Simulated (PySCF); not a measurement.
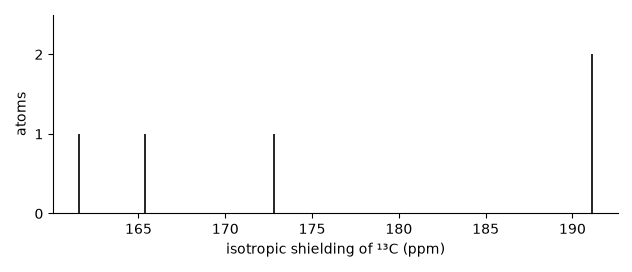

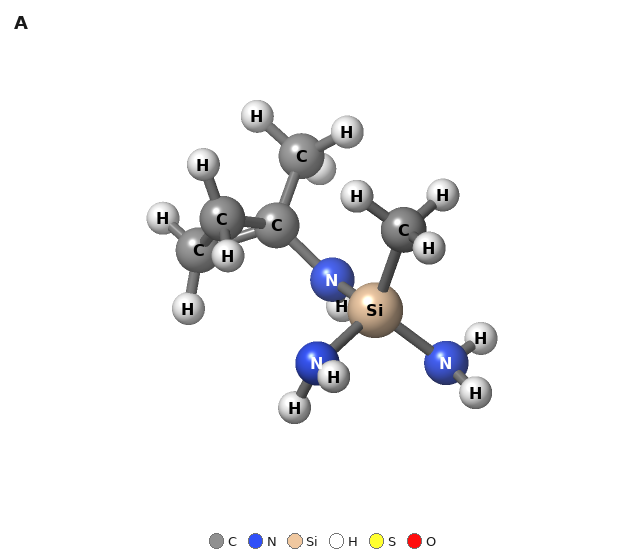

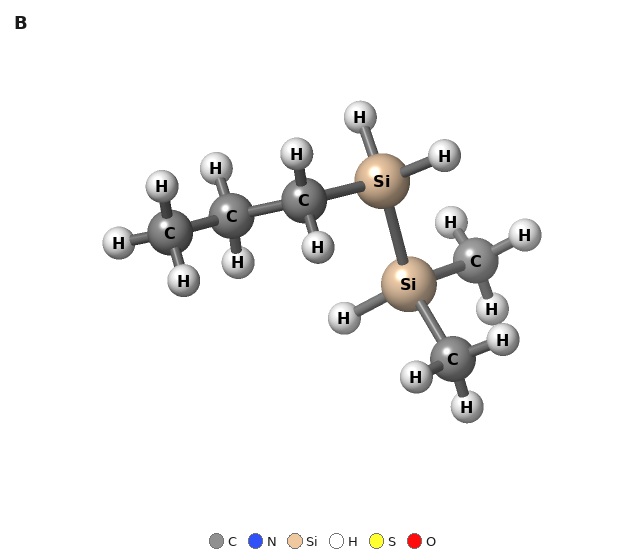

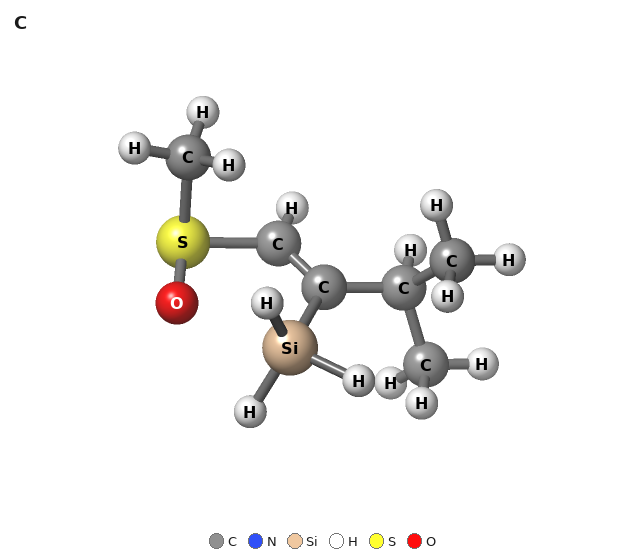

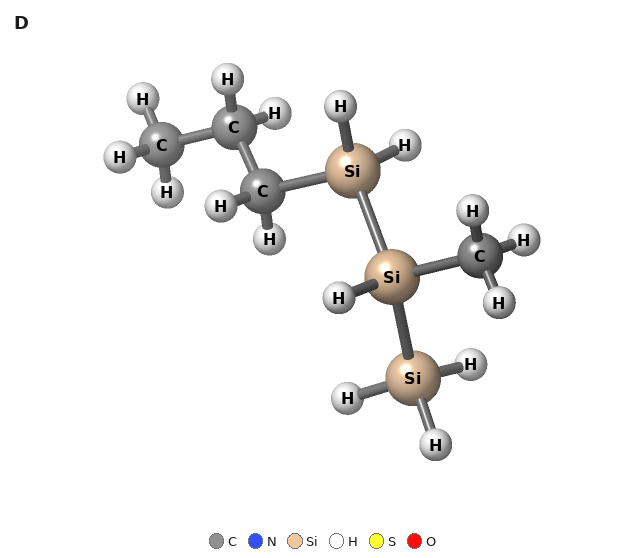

The sticks are computed shieldings of one of the molecules, for one fixed geometry (GFN2-xTB) with near-equal lines merged to their mean. Low shielding means a high chemical shift. Method: GIAO PBE0/pcSseg-1 NMR shielding, non-relativistic, gas phase (PySCF 2.14.0).

> Match the spectrum to a structure.

B, `CCC[SiH2][SiH](C)C`. Its 5 C atoms give lines at 161.6, 165.4, 172.8, 191.1 (2 atoms) ppm.

The geometry is semi-empirical. Around Si such bond lengths and angles can be off by a tenth of an ångström or more and by several degrees, and values that hang on the shape move with them.

Cost: 4 timed runs behind this (PBE0/pcSseg-1 NMR shielding; inputs of 23 to 24 atoms) took 74 s to 2.2 min of wall time each, on one thread of Arm Neoverse N1. The hosts were shared, so the times are rough.
